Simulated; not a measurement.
# Pair distribution of 85GeO₂–15Li₂O (mol %) glass

An 85GeO₂–15Li₂O (mol %) glass at 3.58 g/cm³. 78 atoms were melted at 4000 K with the pair potential of Pedone and co-workers (2006) and cooled to 300 K at 30 K/ps; the structure is a snapshot at 300 K. g(r) compares the number of pairs at each distance with that of a uniform spread of atoms, here smoothed by 0.05 Å.

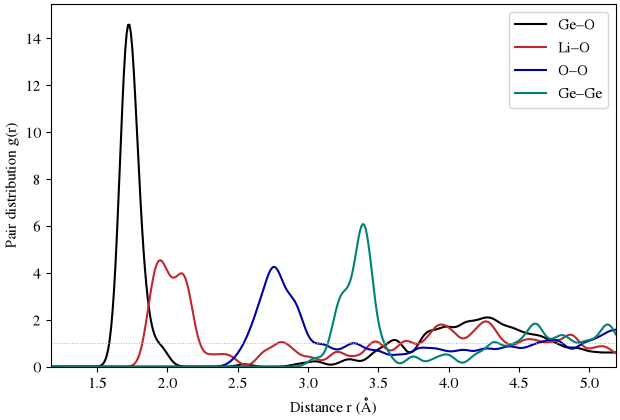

The Ge–O bonds average 1.75 Å, with a spread of 0.07 Å, and no Ge–O pair lies between 1.99 and 2.54 Å, so neighbours can be counted without a choice of cutoff: 4.14 for each Ge atom on average. The Li–O bonds average 2.07 Å, with a spread of 0.15 Å. Any cutoff between 2.47 and 2.67 Å counts the same neighbours: 3.50 for each Li atom on average. Beyond 5.2 Å, half the width of the box, the cell's own copies would show.

Unless a measurement is named, the values are calculated.

Cost of the run (SCF and DOS, PBE, Li4Ge11O24, 78 atoms, k-mesh 1×1×1, cutoff 420 eV): 20 s of wall time on 4 threads of Arm Neoverse V1, shared host.
